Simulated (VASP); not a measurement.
# A VASP study of MnSi (optB86b-vdW + U): structure first, properties next, part 2 of 3

What structure and properties does optB86b-vdW + U give MnSi, and how near are they to the measured ones? The start is a cell from a database of measured crystal structures.

VASP 6.6.1; optB86b-vdW, DFT+U (Mn d 4 eV), spin-polarised from a ferromagnetic start; plane waves and PAW (Mn_pv, Si).

Still holding for the runs below: The magnetic state follows from one typed start and may not be the lowest.

So far, moment of the cell, from the last line of the log (μB): step 2 (full relaxation (optB86b-vdW + U)) 13.6; step 3 (second relaxation) 13.6.

The database entry behind the starting cell differs from later determinations by our own check (0.1 to 0.3 % short, probably kX units), so it need not match the best structure at ambient conditions.

**6. Density of states (optB86b-vdW + U)**

Here the states are counted by energy and projected on the atoms. The mesh is finer than in the run before.

INCAR reads:

```
SYSTEM = MnSi
PREC = Accurate
ENCUT = 400
EDIFF = 1E-06
NELM = 100
ISMEAR = -5
SIGMA = 0.05
LREAL = .FALSE.
ALGO = Normal
GGA = MK
AGGAC = 0
LUSE_VDW = .TRUE.
PARAM1 = 0.1234
PARAM2 = 1
LASPH = .TRUE.
NBANDS = 67
ISPIN = 2
MAGMOM = 3.754 3.754 3.754 3.754 -0.182 -0.182 -0.182 -0.182
LDAU = .TRUE.
LDAUTYPE = 2
LDAUL = 2 -1
LDAUU = 4 0
LDAUJ = 0 0
LDAUPRINT = 1
LMAXMIX = 4
LORBIT = 11
LWAVE = .FALSE.
LCHARG = .FALSE.
KPAR = 4
NEDOS = 2001
```

POSCAR reads:

```
MnSi
1.0
    4.8891175910      0.0000000000      0.0000000000
    0.0000000000      4.8891175910      0.0000000000
    0.0000000000      0.0000000000      4.8891175910
Mn Si
4 4
Direct
    0.1443646528      0.1443646528      0.1443646528
    0.3556353472      0.8556353472      0.6443646528
    0.6443646528      0.3556353472      0.8556353472
    0.8556353472      0.6443646528      0.3556353472
    0.8441778057      0.8441778057      0.8441778057
    0.6558221943      0.1558221943      0.3441778057
    0.3441778057      0.6558221943      0.1558221943
    0.1558221943      0.3441778057      0.6558221943
```

KPOINTS reads:

```
Automatic mesh
0
Gamma
7 7 7
0 0 0
```

PAW data sets: Mn_pv and Si (PBE family, release 64).

The run is started by

```console
mpirun -np 4 vasp_std
```

It took 78 s on 4 MPI ranks of Intel Xeon 6975P-C (Granite Rapids), shared host; peak memory 2 GiB.

With tetrahedra the forces and stress of a metal are not exact derivatives of the energy.

Numbers from this step:

| Property | Result |
| --- | --- |
| SCF cycles | 22 |
| irreducible k-points | 24 |
| free energy (TOTEN) | -29.85 eV |
| Fermi energy | 8.922 eV |
| pressure | 0.9281 GPa |
| moment of the cell, from the last line of the log | 13.79 μB |
| DOS at the Fermi level | 4.981 states/eV/cell |

The density of states has structure finer than the step of the table below, so its rows give means over 1 eV, whole bins alone (the curve runs from -12.0 to 3.03 eV). Peaks (eV: height): total up -5.1: 11.7, -4.9: 17.8, -4.1: 13.6, -3.9: 12.9; total down 0.1: 5.39, 1.6: 7.40, 2.1: 5.59, 2.9: 8.88; Mn d up -5.1: 8.48, -4.9: 14.2, -4.1: 11.2, -3.9: 11.3; Mn d down 0.1: 2.85, 1.6: 5.37, 2.1: 4.41, 2.9: 6.93; Si p up -5.1: 0.498, 1.3: 0.454, 2.4: 0.468, 2.9: 0.533.

States under -12.0 eV and over 3.0 eV are left out. The density of states by energy, zero at the Fermi level; means over each step; 7 of 12 lines; values in states/eV/cell:

```
energy (eV)  total up  total down  Mn d up  Mn d down  Si p up  Si p down  Si s up
        -11     0.467       0.497  0.00419    0.00151  0.00582    0.00665    0.135
        -10     0.807       0.842   0.0246    0.00832   0.0161     0.0178    0.243
         -9     0.759       0.567   0.0530     0.0104   0.0185     0.0143    0.232
         -8      1.54        1.24    0.264     0.0447   0.0481     0.0533    0.419
         -7     0.482       0.774    0.128     0.0463   0.0194     0.0244    0.102
         -6      2.43       0.325     1.09     0.0137    0.231     0.0578   0.0361
         -5      7.35        1.43     5.43     0.0952    0.279      0.269   0.0272
         -4      8.80        1.69     7.39      0.148    0.171      0.334   0.0338
         -3      2.78        1.44     1.84      0.197    0.149      0.286   0.0629
         -2      1.26        2.18    0.609      0.460    0.114      0.371   0.0665
         -1      1.40        2.86    0.571      0.967    0.163      0.377    0.116
          0      1.61        2.84    0.472       1.45    0.235      0.251    0.170
          1      1.65        2.20    0.371       1.44    0.294      0.112    0.126
          2      1.70        4.73    0.293       3.66    0.330     0.0802   0.0914
```

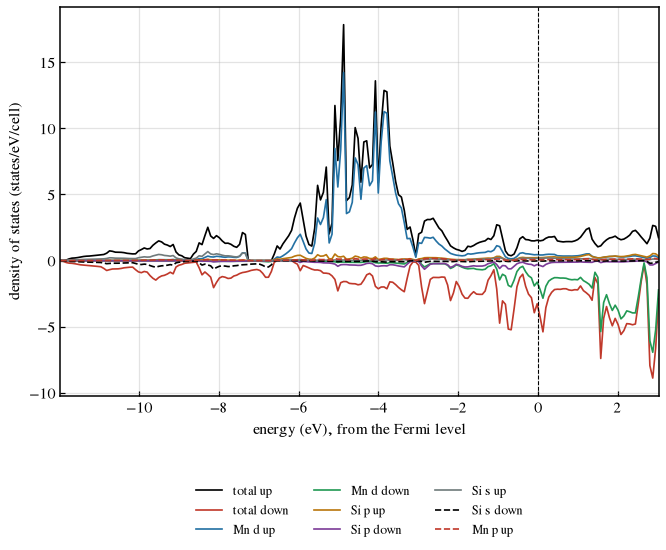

Density of states, plotted against energy. Down spins are drawn negative.

The finer mesh and the other smearing move the Fermi level by -0.03 eV from the 5×5×5 run, a small shift, which tests the Fermi level alone. Of the states within 0.3 eV of the Fermi level, the largest shares in the PAW spheres are Mn d 44 % and Si p 11 %. The rest lies in smaller channels or between the spheres.

**7. Vibrations at Γ (optB86b-vdW + U)**

Zone-centre modes test whether the atoms sit at a minimum within this cell. IBRION = 6 takes the force constants from differences of forces between displaced cells, so the forces must be tight.

Edit INCAR of step 6 so:

```diff
@@ -3,6 +3,6 @@
 ENCUT = 400
-EDIFF = 1E-06
+EDIFF = 1E-08
 NELM = 100
-ISMEAR = -5
-SIGMA = 0.05
+ISMEAR = 1
+SIGMA = 0.2
 LREAL = .FALSE.
@@ -15,3 +15,3 @@
 LASPH = .TRUE.
-NBANDS = 67
+NBANDS = 55
 ISPIN = 2
@@ -29,2 +29,6 @@
 KPAR = 4
-NEDOS = 2001
+IBRION = 6
+NFREE = 2
+POTIM = 0.015
+ISIF = 2
+NSW = 1
```

POSCAR is that of step 6.

KPOINTS reads:

```
Automatic mesh
0
Gamma
6 6 6
0 0 0
```

The run is started by

```console
mpirun -np 4 vasp_std
```

Elapsed: 7.2 min, on 4 MPI ranks; peak memory 4.7 GiB; 29 min of CPU time.

The last energy, forces, stress and levels in OUTCAR belong to the last displaced cell, not to the cell of POSCAR. A U on the itinerant d states of such a compound is hard to justify; it moves the bands at the Fermi level.

Numbers from this step:

- bands: 55
- pressure of the cell: 0.8263 GPa
- largest force of the cell: 0.03547 eV/Å

The modes at Γ (shares of kinetic energy by element, %):

```
mode  frequency (cm⁻¹)  symmetry  Mn %  Si %
   1              -0.8  acoustic    66    34
   2              -0.8  acoustic    66    34
   3              -0.8  acoustic    66    34
   4              78.0         E    62    38
   5              78.0         E    62    38
   6              95.3         T    44    56
   7              95.3         T    44    56
   8              95.3         T    44    56
   9             123.9         T    58    42
  10             123.9         T    58    42
  11             123.9         T    58    42
  12             175.3         A    99     1
  13             215.0         T    51    49
  14             215.0         T    51    49
  15             215.0         T    51    49
  16             233.6         T    54    46
  17             233.6         T    54    46
  18             233.6         T    54    46
  19             233.8         E    38    62
  20             233.8         E    38    62
  21             296.7         A     1    99
  22             314.4         T    27    73
  23             314.4         T    27    73
  24             314.4         T    27    73
```

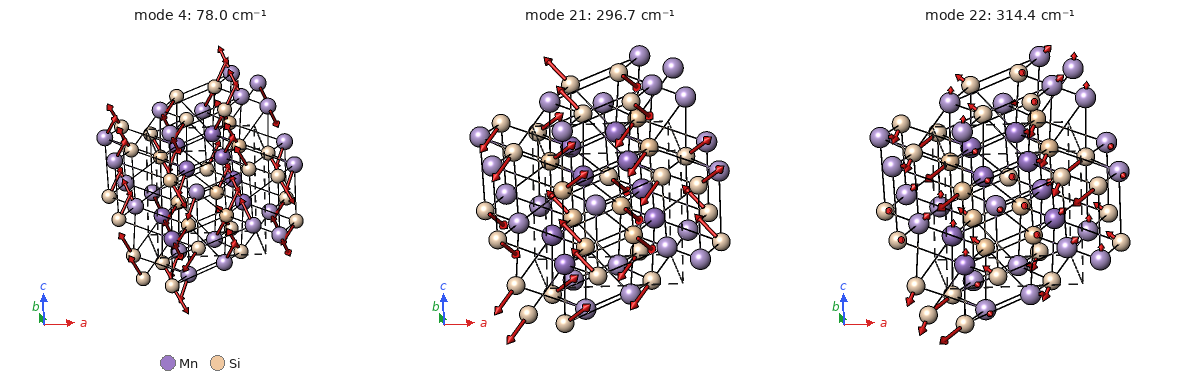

Displacement patterns of modes 4, 21 and 22 at Γ; arrows are exaggerated. 1×2×1 cells are drawn. Some periodic images of atoms are drawn too.

The three acoustic modes lie within 0.8 cm⁻¹ of zero, and all others are real. By the characters of their eigenvectors the optical modes sort into (cm⁻¹) Raman active: E 78, T 95, T 124, A 175, T 215, T 234, E 234, A 297, T 314; infrared active: T 95, T 124, T 215, T 234, T 314.

**8. Volume scan with optB86b-vdW + U**

An equation of state needs energies on both sides of the minimum, all on one mesh and cutoff.

Edit INCAR of step 7 so:

```diff
@@ -3,6 +3,6 @@
 ENCUT = 400
-EDIFF = 1E-08
+EDIFF = 1E-06
 NELM = 100
-ISMEAR = 1
-SIGMA = 0.2
+ISMEAR = 0
+SIGMA = 0.05
 LREAL = .FALSE.
@@ -29,6 +29,2 @@
 KPAR = 4
-IBRION = 6
-NFREE = 2
-POTIM = 0.015
 ISIF = 2
-NSW = 1
```

Edit POSCAR of step 7 so:

```diff
@@ -2,5 +2,5 @@
 1.0
-    4.8891175910      0.0000000000      0.0000000000
-    0.0000000000      4.8891175910      0.0000000000
-    0.0000000000      0.0000000000      4.8891175910
+    4.7893116760      0.0000000000      0.0000000000
+    0.0000000000      4.7893116760      0.0000000000
+    0.0000000000      0.0000000000      4.7893116760
 Mn Si
```

KPOINTS reads:

```
Automatic mesh
0
Gamma
5 5 5
0 0 0
```

The run is started by

```console
mpirun -np 4 vasp_std
```

Run time: 49 s. Hardware: 4 MPI ranks; peak memory 1.8 GiB.

The scan keeps the cell's shape and the fractional positions fixed.

This step gave:

```yaml
scf_cycles: 19
irreducible_k_points: 11
free_energy_toten: -29.70 eV
energy_at_zero_smearing: -29.69 eV
fermi_energy: 9.551 eV
pressure: 4.232 GPa
moment_of_the_cell_from_the_last_line_of_the_log: 12.85 μB
```

Spin moment in the PAW sphere by atom:

```
atom  spin moment in the PAW sphere (μB)
 Mn1                                3.58
 Mn2                                3.58
 Mn3                                3.58
 Mn4                                3.58
 Si5                               -0.18
 Si6                               -0.18
 Si7                               -0.18
 Si8                               -0.18
```

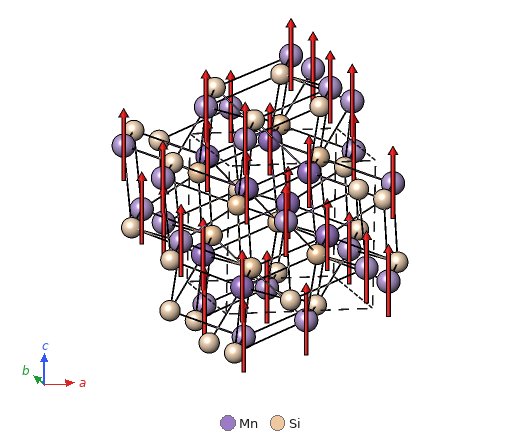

Spin moment in the PAW sphere as arrows, the longest 3.58 μB. Up and down stand for the sign. Arrows give size and sign along the axis of quantisation, drawn up and down the page. 1×2×1 cells are drawn. Some periodic images of atoms are drawn too.

The pressure here is 4.23 GPa.

**9. Volume scan with optB86b-vdW + U (run 2)**

INCAR is that of step 8.

Edit POSCAR of step 8 so:

```diff
@@ -2,5 +2,5 @@
 1.0
-    4.7893116760      0.0000000000      0.0000000000
-    0.0000000000      4.7893116760      0.0000000000
-    0.0000000000      0.0000000000      4.7893116760
+    4.8230403343      0.0000000000      0.0000000000
+    0.0000000000      4.8230403343      0.0000000000
+    0.0000000000      0.0000000000      4.8230403343
 Mn Si
```

KPOINTS is that of step 8.

The run is started by

```console
mpirun -np 4 vasp_std
```

Elapsed: 56 s, on 4 MPI ranks; peak memory 1.8 GiB; 3.6 min of CPU time.

This step gave:

```yaml
scf_cycles: 18
free_energy_toten: -29.78 eV
energy_at_zero_smearing: -29.77 eV
fermi_energy: 9.341 eV
pressure: 4.229 GPa
moment_of_the_cell_from_the_last_line_of_the_log: 13.48 μB
```

Spin moment in the PAW sphere by atom:

```
atom  spin moment in the PAW sphere (μB)
 Mn1                                3.69
 Mn2                                3.69
 Mn3                                3.69
 Mn4                                3.69
 Si5                               -0.17
 Si6                               -0.17
 Si7                               -0.17
 Si8                               -0.17
```

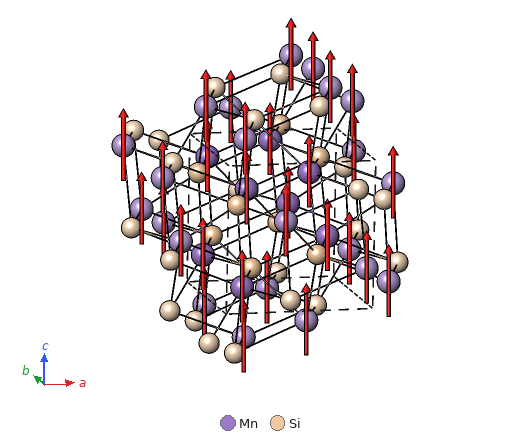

Spin moment in the PAW sphere as arrows, the longest 3.69 μB. Up and down stand for the sign. Arrows give size and sign along the axis of quantisation, drawn up and down the page. 1×2×1 cells are drawn. Some periodic images of atoms are drawn too.

The pressure falls from 4.23 to 4.23 GPa.

**10. Volume scan with optB86b-vdW + U (run 3)**

INCAR is that of step 9.

Edit POSCAR of step 9 so:

```diff
@@ -2,5 +2,5 @@
 1.0
-    4.8230403343      0.0000000000      0.0000000000
-    0.0000000000      4.8230403343      0.0000000000
-    0.0000000000      0.0000000000      4.8230403343
+    4.8563037326      0.0000000000      0.0000000000
+    0.0000000000      4.8563037326      0.0000000000
+    0.0000000000      0.0000000000      4.8563037326
 Mn Si
```

KPOINTS is that of step 9.

The run is started by

```console
mpirun -np 4 vasp_std
```

Elapsed: 45 s, on 4 MPI ranks; peak memory 1.8 GiB.

The pressure falls from 4.23 to 2.12 GPa.

The run ends at a pressure of 2.12 GPa, with forces up to 0.023 eV/Å.

**11. Volume scan with optB86b-vdW + U (run 4)**

INCAR is that of step 10.

Edit POSCAR of step 10 so:

```diff
@@ -2,5 +2,5 @@
 1.0
-    4.8563037326      0.0000000000      0.0000000000
-    0.0000000000      4.8563037326      0.0000000000
-    0.0000000000      0.0000000000      4.8563037326
+    4.8891175910      0.0000000000      0.0000000000
+    0.0000000000      4.8891175910      0.0000000000
+    0.0000000000      0.0000000000      4.8891175910
 Mn Si
```

KPOINTS is that of step 10.

The run is started by

```console
mpirun -np 4 vasp_std
```

The job ended after 50 s (4 MPI ranks; peak memory 1.8 GiB).

The pressure falls from 2.12 to 0.05 GPa.

The run ends at a pressure of 0.05 GPa, with forces up to 0.0046 eV/Å.

**12. Volume scan with optB86b-vdW + U (run 5)**

INCAR is that of step 11.

Edit POSCAR of step 11 so:

```diff
@@ -2,5 +2,5 @@
 1.0
-    4.8891175910      0.0000000000      0.0000000000
-    0.0000000000      4.8891175910      0.0000000000
-    0.0000000000      0.0000000000      4.8891175910
+    4.9214967968      0.0000000000      0.0000000000
+    0.0000000000      4.9214967968      0.0000000000
+    0.0000000000      0.0000000000      4.9214967968
 Mn Si
```

KPOINTS is that of step 11.

The run is started by

```console
mpirun -np 4 vasp_std
```

Run time: 54 s. Hardware: 4 MPI ranks; peak memory 1.8 GiB; 3.4 min of CPU time.

Spin moment in the PAW sphere by atom:

```
atom  spin moment in the PAW sphere (μB)
 Mn1                                3.82
 Mn2                                3.82
 Mn3                                3.82
 Mn4                                3.82
 Si5                               -0.17
 Si6                               -0.17
 Si7                               -0.17
 Si8                               -0.17
```

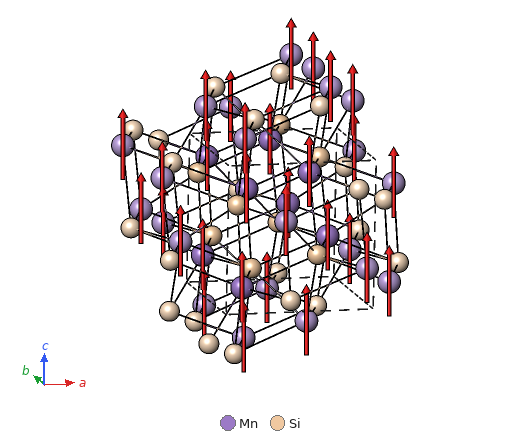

Spin moment in the PAW sphere as arrows, the longest 3.82 μB. Up and down stand for the sign. Arrows give size and sign along the axis of quantisation, drawn up and down the page. 1×2×1 cells are drawn. Some periodic images of atoms are drawn too.

The pressure falls from 0.05 to -0.46 GPa.

**13. Volume scan with optB86b-vdW + U (run 6)**

INCAR is that of step 12.

Edit POSCAR of step 12 so:

```diff
@@ -2,5 +2,5 @@
 1.0
-    4.9214967968      0.0000000000      0.0000000000
-    0.0000000000      4.9214967968      0.0000000000
-    0.0000000000      0.0000000000      4.9214967968
+    4.9534554637      0.0000000000      0.0000000000
+    0.0000000000      4.9534554637      0.0000000000
+    0.0000000000      0.0000000000      4.9534554637
 Mn Si
```

KPOINTS is that of step 12.

The run is started by

```console
mpirun -np 4 vasp_std
```

The job ended after 52 s (4 MPI ranks; peak memory 1.8 GiB).

The pressure falls from -0.46 to -1.23 GPa.

The run ends at a pressure of -1.23 GPa, with forces up to 0.025 eV/Å.

**14. Volume scan with optB86b-vdW + U (run 7)**

A prediction first. A parabola through the 6 pressures of evenly scaled cells so far, P = 0.76 -59.8 t +71 t² GPa with t = ln(V/V₁) and V₁ the volume at scale 1, gives -2.48 GPa at t = +0.0583.

INCAR is that of step 13.

Edit POSCAR of step 13 so:

```diff
@@ -2,5 +2,5 @@
 1.0
-    4.9534554637      0.0000000000      0.0000000000
-    0.0000000000      4.9534554637      0.0000000000
-    0.0000000000      0.0000000000      4.9534554637
+    4.9850069861      0.0000000000      0.0000000000
+    0.0000000000      4.9850069861      0.0000000000
+    0.0000000000      0.0000000000      4.9850069861
 Mn Si
```

KPOINTS is that of step 13.

The run is started by

```console
mpirun -np 4 vasp_std
```

It took 82 s on 4 MPI ranks; peak memory 2.1 GiB; 5.3 min of CPU time.

The pressure falls from -1.23 to -2.03 GPa. The parabola predicted -2.48 GPa, -0.45 GPa off.

**15. Side by side**

Times are for 4 MPI ranks of Intel Xeon 6975P-C (Granite Rapids), shared host. The runs compared:

```
no.  volume scale  energy above the lowest point (meV/atom)  pressure (GPa)  time  memory (GiB)
  1          0.94                                     21.23           4.232  49 s           1.8
  2          0.96                                      10.6           4.229  56 s           1.8
  3          0.98                                      3.52           2.118  45 s           1.8
  4             1                                      0.36         0.04958  50 s           1.8
  5          1.02                                      0.21         -0.4565  54 s           1.8
  6          1.04                                         0          -1.226  52 s           1.8
  7          1.06                                      2.28          -2.033  82 s           2.1
```

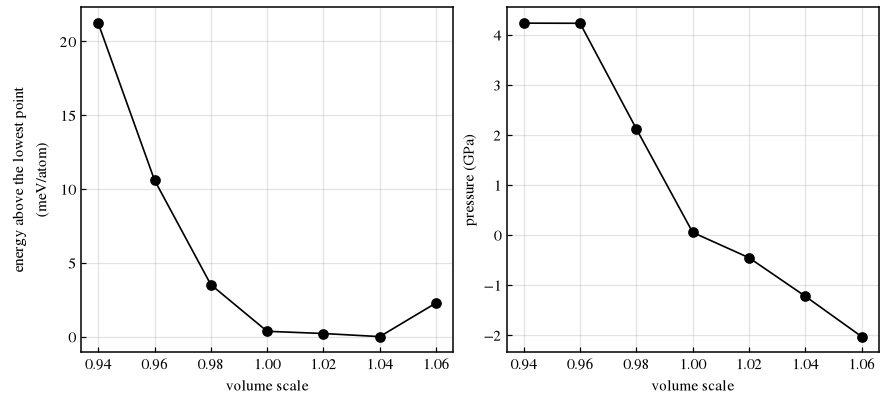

The series as plots.

**16. Fit for optB86b-vdW + U**

This step: Birch-Murnaghan fit, optB86b-vdW, DFT+U (Mn d 4 eV); plane waves and PAW (VASP 6.6.1).

No new run; the numbers come from the runs before.

The fit is poor or the pressure derivative of its modulus unusual (most solids lie near 4 to 5), which can come from the mesh or from a state that changes along the scan.

Numbers from this step:

- pressure derivative of the bulk modulus: 20.65
- r.m.s. error of the fit: 3.07e-4 eV/atom
- minimum inside the sampled range: yes
- bulk modulus: 46.10 GPa
- equilibrium volume of the fit: 14.89 Å³/atom

Table of energy above the fitted minimum by volume:

```
volume (Å³/atom)  energy above the fitted minimum (eV/atom)
          13.732                                     0.0216
          14.024                                     0.0109
          14.316                                    0.00387
          14.608                                     7.1e-4
          14.900                                     5.6e-4
          15.193                                     3.5e-4
          15.485                                    0.00263
```

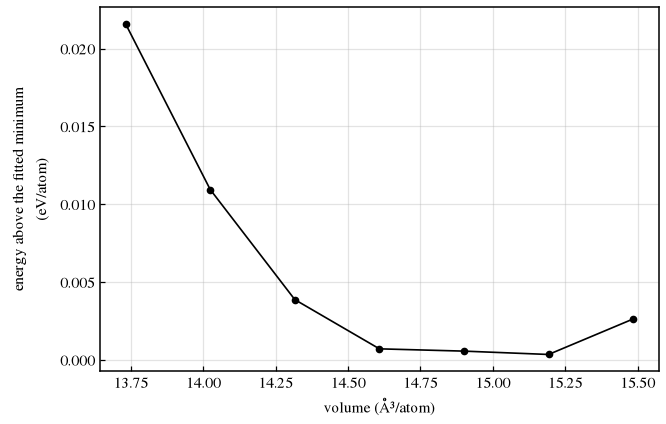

Energy above the fitted minimum, plotted against volume.

The fitted volume lies +1.92 % from the relaxed one. The atoms bear forces along the scan, since they were held; freeing them would lower the modulus.

[end of part 2 of 3]

[Lines on the potential files, build, host, timing and source positions are cut from VASP's logs without a mark.]

[Logs are printed without paths, hosts, clocks, repeated set-up lines and the standing remarks that a program may print on its own settings, such as how far it seeks lower states.]

[Hosts, paths, dates, database ids (printed as entryN), source tags and the programs' standing remarks are cut or masked in the printed files.]

[A measured line is paired with the nearest computed mode of its activity, which favours agreement.]

[In band tables of VASP the shares of atoms and orbitals are scaled to a sum of 1 inside the atoms' spheres.]
